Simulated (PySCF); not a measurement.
**H2: frequency calculation**

System: H2.
Method: RKS PBE0-D4/def2-TZVP, density fitting (PySCF 2.14.0).

The geometry comes from this level: PBE0-D4/def2-TZVP.

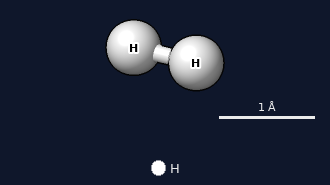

Fig. 1: The input geometry (ball-and-stick view, seen at a tilt). Bond lengths as drawn: H–H 0.75 Å.

**The input**
```python
import json, numpy as np
from pyscf import gto, scf, dft, mp, cc
EV, BOHR = 27.211386245988, 0.529177210903
mol = gto.M(atom="""
H 1.029626 -0.445470 2.326906
H 1.746395 -0.333640 2.152822
""", basis="def2-tzvp", charge=0, spin=0, max_memory=8670, verbose=0)
def mean_field(mol, dm=None):
    mf = dft.RKS(mol, xc="pbe0").density_fit()
    mf.conv_tol = 1e-9; mf.grids.level = 4
    mf.kernel(dm0=dm)
    if not mf.converged: mf = mf.newton().run(mf.mo_coeff, mf.mo_occ)
    assert mf.converged
    return mf
def d4(mol):
    from pyscf.dispersion.dftd4 import DFTD4Dispersion
    real = gto.M(atom=[(mol.atom_pure_symbol(i), mol.atom_coord(i)) for i in range(2)], unit='B', charge=mol.charge, spin=None, basis='def2-svp', verbose=0)
    r = DFTD4Dispersion(real, xc="pbe0", atm=True).get_dispersion(grad=True); return r["energy"], r["gradient"]
def energy_and_gradient(mol, dm=None):
    mf = mean_field(mol, dm); e, g = d4(mol)
    return mf, (mf.e_tot + e) * EV, (mf.nuc_grad_method().kernel()[:2] + g) * EV / BOHR
out = {}
from pyscf.hessian import thermo
mf = mean_field(mol); n = mol.natm; h = mf.Hessian().kernel(); x0 = mol.atom_coords()
for i in range(n):
    for a in range(3):
        g = []
        for s in (1, -1):
            x = x0.copy(); x[i, a] += s * 0.005; g.append(d4(mol.set_geom_(x, unit='B', inplace=False))[1])
        h[i, :, a, :] += (g[0] - g[1]) / 0.01
for i in range(n): h[i, i] -= h[i].sum(0)  # translational sum rule: the analytic Hessian lacks the grid's response
w = thermo.harmonic_analysis(mol, h, imaginary_freq=False)['freq_wavenumber']; r = w[w > 0] * 1.239842e-4; T = [298.15, 498.15, 698.15, 898.15]
print("Vibrations: " + " ".join(f"{a:.2f}" for a in w) + f" cm⁻¹, zero-point energy {r.sum() / 2:.6f} eV")
A = [r.sum() / 2 + 8.617333e-5 * t * np.log(1 - np.exp(-r / 8.617333e-5 / t)).sum() for t in T]
out.update(energy=(mf.e_tot + d4(mol)[0]) * EV, converged=True, hessian=(h.transpose(0, 2, 1, 3).reshape(3 * n, -1) * EV / BOHR**2).round(5).tolist(), temperatures=T, free_energy=A)
out['s2'] = mf.spin_square()[0]; out['nelec'] = mol.nelec
print(f"Total energy {out['energy']:.6f} eV, <S^2> {out['s2']:.4f}")
json.dump(out, open("out.json", "w"), default=float)
```

Launched with:
```bash
OMP_NUM_THREADS=4 python run.py
```

**Output**
```
Vibrations: 4411.45 cm⁻¹, zero-point energy 0.273475 eV
Total energy -31.790800 eV, <S^2> 0.0000
```

**Summary**

```json
{"quantity": "outcome", "value": "converged"}
{"quantity": "total energy", "value": "−31.7908 eV"}
{"quantity": "hardware", "value": "4 threads of Intel Xeon, 54 GiB of memory available, shared host"}
{"quantity": "wall time", "value": "1.1 s (CPU time 2.1 s)"}
{"quantity": "peak memory", "value": "0.19 GiB"}
```
